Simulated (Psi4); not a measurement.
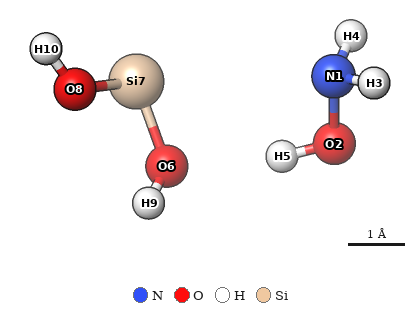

**Figure 1.** The structure as given in the input (ball-and-stick view, seen at a tilt; atoms are numbered from 1 in the order of the input).

# Run report: SiNH₅O₃, interaction calculation (part 1 of 2)

System: SiNH₅O₃.
Method: BLYP/def2-SVPD, RKS, dispersion D3(BJ) (Psi4 1.11).

The geometry comes from this level: GFN2-xTB.

**Input (h5no3si.py)**
```python
import psi4

psi4.set_memory(1600000000)
psi4.set_num_threads(1)
psi4.core.set_output_file('psi4.out', False)

m = psi4.geometry("""
0 1
N      0.328890    -1.424460     1.249720
O      1.135990    -0.316110     1.663310
H      0.953680    -2.228920     1.277470
H     -0.366090    -1.554320     1.985990
H      0.911000     0.392050     1.027680
--
0 1
O      0.251290     1.537080    -0.595310
Si    -1.283980     1.061800    -0.843820
O     -1.245040     0.952300    -2.492960
H      0.872670     1.661280    -1.317990
H     -1.992050     0.670210    -3.008240
symmetry c1
no_reorient
no_com
""")

psi4.set_options({
    'basis': 'def2-SVPD',
    'reference': 'rks',
})

result = psi4.energy('blyp-d3bj', bsse_type='nocp')
print(f'blyp-d3bj energy: {result:.10f} Eh')
```

Command:
```bash
python h5no3si.py
```

**What the program printed**
```
Psi4 1.11 release

   => Loading Basis Set <=

    Name: DEF2-SVPD
    Role: ORBITAL
    Keyword: BASIS

   => BLYP-D3(BJ): Empirical Dispersion <=

        s6 =       1.000000
        s8 =       2.699600
        a1 =       0.429800
        a2 =       4.235900

         ---------------------------------------------------------
                                   SCF
                              RKS Reference
                        1 Threads,   1525 MiB Core
         ---------------------------------------------------------

  ==> Geometry <==

    Molecular point group: c1
    Full point group: C1

    Geometry (in Bohr), charge = 0, multiplicity = 1:

       Center              X                  Y                   Z               Mass
    ------------   -----------------  -----------------  -----------------  -----------------
         N            0.621512025402    -2.691839276670     2.361628533507    14.003074004430
         O            2.146709981259    -0.597361325518     3.143200361735    15.994914619570
         H            1.802194011327    -4.212048355555     2.414068433489     1.007825032230
         H           -0.691809837269    -2.937239111322     3.752977187898     1.007825032230
         H            1.721540500292     0.740867127486     1.942033744611     1.007825032230

  Running in c1 symmetry.

  Rotational constants: A =      0.85086  B =      0.14535  C =      0.12663 [cm^-1]
  Rotational constants: A =  25508.18538  B =   4357.40148  C =   3796.37120 [MHz]
  Nuclear repulsion =   39.254018878810733

  Charge       = 0
  Multiplicity = 1
  Electrons    = 18
  Nalpha       = 9
  Nbeta        = 9

  ==> Algorithm <==

  SCF Algorithm Type is DF.
  DIIS enabled.
  MOM disabled.
  Fractional occupation disabled.
  Guess Type is SAD.
  Energy threshold   = 1.00e-06
  Density threshold  = 1.00e-06
  Integral threshold = 1.00e-12

  ==> Primary Basis <==

  Basis Set: DEF2-SVPD
    Blend: DEF2-SVPD
    Number of shells: 29
    Number of basis functions: 67
    Number of Cartesian functions: 71
    Spherical Harmonics?: true
    Max angular momentum: 2

  ==> DFT Potential <==

   => LibXC <=

    Version 7.1.2

   => Composite Functional: BLYP-D3BJ2B <=

    BLYP GGA Exchange-Correlation Functional

    Deriv               =              1
    GGA                 =           TRUE
    Meta                =          FALSE

    Exchange Hybrid     =          FALSE
    MP2 Hybrid          =          FALSE

   => Exchange Functionals <=

    1.0000     XC_GGA_X_B88

   => Correlation Functionals <=

    1.0000     XC_GGA_C_LYP

   => LibXC Density Thresholds  <==

    XC_GGA_C_LYP:  1.00E-14
    XC_GGA_X_B88:  1.00E-15

   => Molecular Quadrature <=

    Radial Scheme          =       TREUTLER
    Pruning Scheme         =           NONE
    Nuclear Scheme         =       TREUTLER

    Blocking Scheme        =         OCTREE
    BS radius alpha        =              1
    Pruning alpha          =              1
    Radial Points          =             75
    Spherical Points       =            302
    Total Points           =         110243
    Total Blocks           =            858
    Max Points             =            256
    Max Functions          =             67
    Weights Tolerance      =       1.00E-15

   => Loading Basis Set <=

    Name: (DEF2-SVPD AUX)
    Role: JKFIT
    Keyword: DF_BASIS_SCF

  ==> Integral Setup <==

  DFHelper Memory: AOs need 0.008 GiB; user supplied 0.909 GiB.
  SCF_SUBTYPE=INCORE selected. In-core MEM_DF algorithm will be used.
  Using in-core AOs.

  ==> MemDFJK: Density-Fitted J/K Matrices <==

    J tasked:                   Yes
    K tasked:                    No
    wK tasked:                   No
    Memory [MiB]:               931
    Algorithm:                 Core
    Schwarz Cutoff:           1E-12
    Mask sparsity (%):       0.0000
    Fitting Condition:        1E-10

   => Auxiliary Basis Set <=

  Basis Set: (DEF2-SVPD AUX)
    Blend: DEF2-UNIVERSAL-JKFIT
    Number of shells: 68
    Number of basis functions: 208
    Number of Cartesian functions: 246
    Spherical Harmonics?: true
    Max angular momentum: 4

  Cached 100.0% of DFT collocation blocks in 0.208 [GiB].

  Minimum eigenvalue in the overlap matrix is 8.9938784447E-04.
  Reciprocal condition number of the overlap matrix is 1.2568116291E-04.
    Using symmetric orthogonalization.

  ==> Pre-Iterations <==

  SCF Guess: Superposition of Atomic Densities via on-the-fly atomic UHF (no occupation information).

   -------------------------
    Irrep   Nso     Nmo
   -------------------------
     A         67      67
   -------------------------
    Total      67      67
   -------------------------

  ==> Iterations <==

                           Total Energy        Delta E     RMS |[F,P]|

   @DF-RKS iter SAD:  -131.25009293968330   -1.31250e+02   0.00000e+00
   @DF-RKS iter   1:  -131.37696011165738   -1.26867e-01   1.07759e-02 ADIIS/DIIS
   @DF-RKS iter   2:  -130.65722859007306    7.19732e-01   2.16468e-02 ADIIS/DIIS
   @DF-RKS iter   3:  -131.59824139751524   -9.41013e-01   1.93356e-03 ADIIS/DIIS
   @DF-RKS iter   4:  -131.59819958507671    4.18124e-05   2.00233e-03 ADIIS/DIIS
   @DF-RKS iter   5:  -131.60506233446546   -6.86275e-03   2.21956e-04 ADIIS/DIIS
   @DF-RKS iter   6:  -131.60515090271267   -8.85682e-05   3.38868e-05 DIIS
   @DF-RKS iter   7:  -131.60515315543964   -2.25273e-06   2.69173e-06 DIIS
   @DF-RKS iter   8:  -131.60515317088942   -1.54498e-08   5.73997e-07 DIIS
  Energy and wave function converged.

  ==> Post-Iterations <==

   Electrons on quadrature grid:
      Ntotal   =   18.0000027440 ; deviation = 2.744e-06

    Orbital Energies [Eh]
    ---------------------

    Doubly Occupied:

       1A    -18.820596     2A    -14.060449     3A     -0.955872
       4A     -0.719495     5A     -0.462126     6A     -0.448408
       7A     -0.382009     8A     -0.251793     9A     -0.211398

    Virtual:

      10A     -0.005561    11A      0.007779    12A      0.060461
      13A      0.068376    14A      0.108762    15A      0.128391
      16A      0.138866    17A      0.158331    18A      0.193175
      19A      0.204183    20A      0.233971    21A      0.268023
      22A      0.284607    23A      0.301579    24A      0.303823
      25A      0.322244    26A      0.344732    27A      0.355900
      28A      0.441059    29A      0.488196    30A      0.500070
      31A      0.560482    32A      0.570843    33A      0.585450
      34A      0.596791    35A      0.620721    36A      0.634198
      37A      0.650456    38A      0.813509    39A      0.925318
      40A      0.984042    41A      1.012525    42A      1.163680
      43A      1.220507    44A      1.279080    45A      1.340686
      46A      1.385893    47A      1.525376    48A      1.622700
      49A      1.676722    50A      1.709670    51A      1.875002
      52A      1.893226    53A      1.954027    54A      2.041439
      55A      2.081064    56A      2.150811    57A      2.184216
      58A      2.402176    59A      2.427434    60A      2.665613
      61A      2.911672    62A      2.940103    63A      3.006012
      64A      3.083867    65A      3.414013    66A      3.504543
      67A      3.835892

    Final Occupation by Irrep:
              A
    DOCC [     9 ]
    NA   [     9 ]
    NB   [     9 ]

  @DF-RKS Final Energy:  -131.60515317088942

   => Energetics <=

    Nuclear Repulsion Energy =             39.2540188788107329
    One-Electron Energy =                -257.2212283108078736
    Two-Electron Energy =                 102.8765001653015929
    DFT Exchange-Correlation Energy =     -16.5116623936184581
    Empirical Dispersion Energy =          -0.0027815105754306
    VV10 Nonlocal Energy =                  0.0000000000000000
    Total Energy =                       -131.6051531708894231

Computation Completed

Properties will be evaluated at   0.000000,   0.000000,   0.000000 [a0]

Properties computed using the SCF density matrix

 Multipole Moments:

 ------------------------------------------------------------------------------------
     Multipole            Electronic (a.u.)      Nuclear  (a.u.)        Total (a.u.)
 ------------------------------------------------------------------------------------

 L = 1.  Multiply by 2.5417464519 to convert [e a0] to [Debye]
 Dipole X            :        -24.5742997           24.3561887           -0.2181110
 Dipole Y            :         29.8829328          -30.0301859           -0.1472531
 Dipole Z            :        -49.7716554           49.7860820            0.0144266
 Magnitude           :                                                    0.2635603

 ------------------------------------------------------------------------------------

	total time  =          7 seconds =       0.12 minutes

    Psi4 run time: 0:00:06.66

    -----------------------------------------------------------------------
                               Psi4 1.11 release

    h
    h
    h

    -----------------------------------------------------------------------

  ==> Geometry <==

    Molecular point group: c1
    Full point group: C1

    Geometry (in Bohr), charge = 0, multiplicity = 1:

       Center              X                  Y                   Z               Mass
    ------------   -----------------  -----------------  -----------------  -----------------
         O            0.474869278066     2.904660232919    -1.124972859746    15.994914619570
         SI          -2.426370550565     2.006511200011    -1.594588699184    27.976926534650
         O           -2.352784615240     1.799586189273    -4.711011641721    15.994914619570
         H            1.649107297903     3.139364217701    -2.490640136092     1.007825032230
         H           -3.764428928218     1.266513346543    -5.684749719647     1.007825032230

  Running in c1 symmetry.

  Rotational constants: A =      0.34355  B =      0.06302  C =      0.05963 [cm^-1]
  Rotational constants: A =  10299.40296  B =   1889.26174  C =   1787.73552 [MHz]
  Nuclear repulsion =  104.291285020225146

  Charge       = 0
  Multiplicity = 1
  Electrons    = 32
  Nalpha       = 16
  Nbeta        = 16

  ==> Primary Basis <==

  Basis Set: DEF2-SVPD
    Blend: DEF2-SVPD
    Number of shells: 36
    Number of basis functions: 86
    Number of Cartesian functions: 92
    Spherical Harmonics?: true
    Max angular momentum: 2

   => Molecular Quadrature <=

    Radial Scheme          =       TREUTLER
    Pruning Scheme         =           NONE
    Nuclear Scheme         =       TREUTLER

    Blocking Scheme        =         OCTREE
    BS radius alpha        =              1
    Pruning alpha          =              1
    Radial Points          =             75
    Spherical Points       =            302
    Total Points           =         109558
    Total Blocks           =            887
    Max Points             =            256
    Max Functions          =             86
    Weights Tolerance      =       1.00E-15

  ==> Integral Setup <==

  DFHelper Memory: AOs need 0.020 GiB; user supplied 0.871 GiB.
  SCF_SUBTYPE=INCORE selected. In-core MEM_DF algorithm will be used.
  Using in-core AOs.

  ==> MemDFJK: Density-Fitted J/K Matrices <==

    J tasked:                   Yes
    K tasked:                    No
    wK tasked:                   No
    Memory [MiB]:               891
    Algorithm:                 Core
    Schwarz Cutoff:           1E-12
    Mask sparsity (%):       0.1622
    Fitting Condition:        1E-10

   => Auxiliary Basis Set <=

  Basis Set: (DEF2-SVPD AUX)
    Blend: DEF2-UNIVERSAL-JKFIT
    Number of shells: 100
    Number of basis functions: 318
    Number of Cartesian functions: 381
    Spherical Harmonics?: true
    Max angular momentum: 4

  Cached 100.0% of DFT collocation blocks in 0.247 [GiB].

  Minimum eigenvalue in the overlap matrix is 7.5573297569E-04.
  Reciprocal condition number of the overlap matrix is 1.0891247288E-04.
    Using symmetric orthogonalization.

  ==> Pre-Iterations <==

  SCF Guess: Superposition of Atomic Densities via on-the-fly atomic UHF (no occupation information).

   -------------------------
    Irrep   Nso     Nmo
   -------------------------
     A         86      86
   -------------------------
    Total      86      86
   -------------------------

  ==> Iterations <==
```

The Psi4 run behind this (10 atoms in its input) needed 53 s on one thread of Intel Xeon at 2.5 GHz (Skylake/Cascade Lake). The host was shared with other jobs, which can slow a run.
